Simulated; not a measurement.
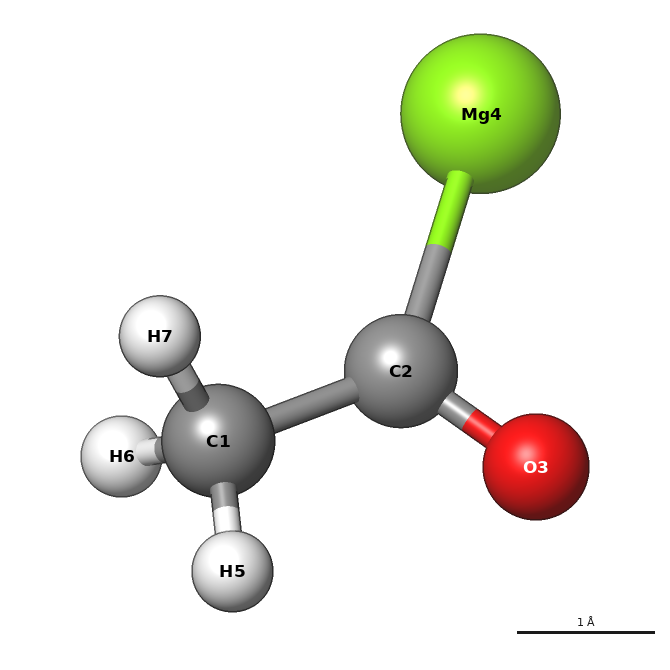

The view is orthographic, and the bar gives the scale. Charge −1, singlet. Computed geometry: PBE0-D4/def2-TZVPD optimisation. No frequency run is at hand to confirm it as a minimum.

Write Cartesian coordinates in Å in the frame of the picture: x to the right, y up, z towards the viewer, origin at the mean of the atomic positions.

```xyz
7
C2H3MgO
C   -0.65  -0.34   0.32
C    0.69   0.17  -0.23
O    1.67  -0.53   0.00
Mg   1.27   2.04  -1.43
H   -0.54  -1.30   0.86
H   -1.35  -0.46  -0.51
H   -1.08   0.42   0.99
```

Cost: the PBE0-D4/def2-TZVPD run behind this (7 atoms in its input) took 19 s on 2 threads of Arm Neoverse V1. The host was shared, and the program was a development build.
